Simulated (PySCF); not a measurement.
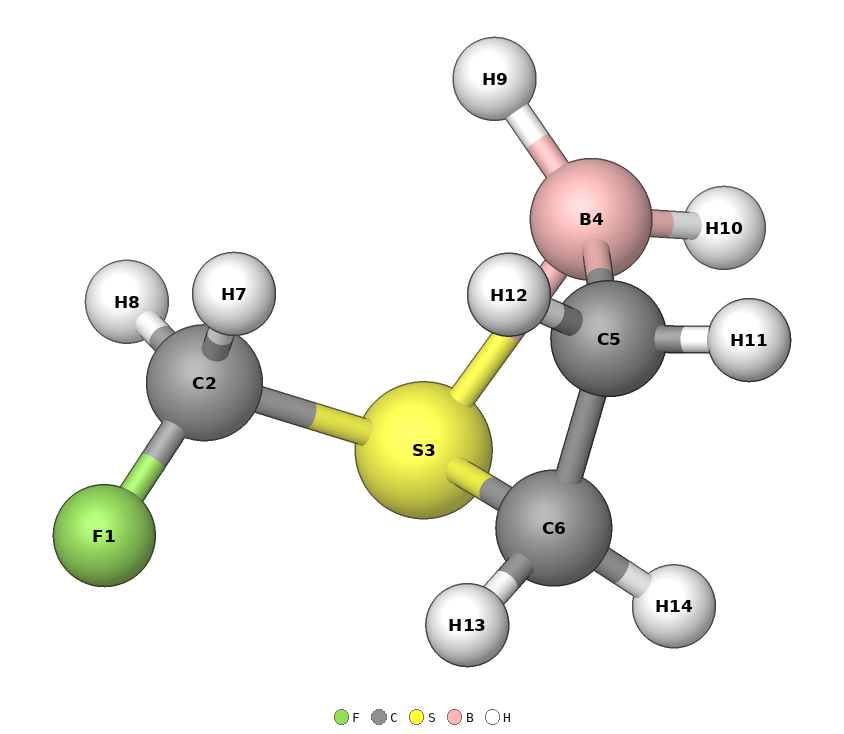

The computed structure is the end point of a PBE0-D3(BJ)/def2-SVP optimisation. No frequency run is at hand to confirm it as a minimum. Properties computed with B3LYP/6-31G* indirect spin-spin coupling, non-relativistic, gas phase (PySCF 2.14.0). Isotopes: 11B, 13C, 19F, 1H, 33S.

Give the spin–spin coupling constants of these pairs, with the number of bonds between them: F1/C2, S3/B4, B4/H10, F1/S3, F1/H7, B4/H11, B4/H12, F1/B4, B4/H13.

| pair | bonds apart | J (Hz) |
| --- | --- | --- |
| F1, C2 | 1 | −224.1 |
| S3, B4 | 1 | 3.3 |
| B4, H10 | 1 | 144.9 |
| F1, S3 | 2 | 19.7 |
| F1, H7 | 2 | 53.5 |
| B4, H11 | 2 | −2.6 |
| B4, H12 | 2 | −4.8 |
| F1, B4 | 3 | −1.7 |
| B4, H13 | 3 | 4.0 |

Density functionals are unreliable for couplings to fluorine, so those rows may be far off.

Time and hardware: the B3LYP/6-31G* indirect spin-spin coupling run behind this (14 atoms in its input) needed 20 s (wall time) on one thread of Arm Neoverse N1, with a peak memory of 0.61 GiB. The host was shared, so the time is rough.
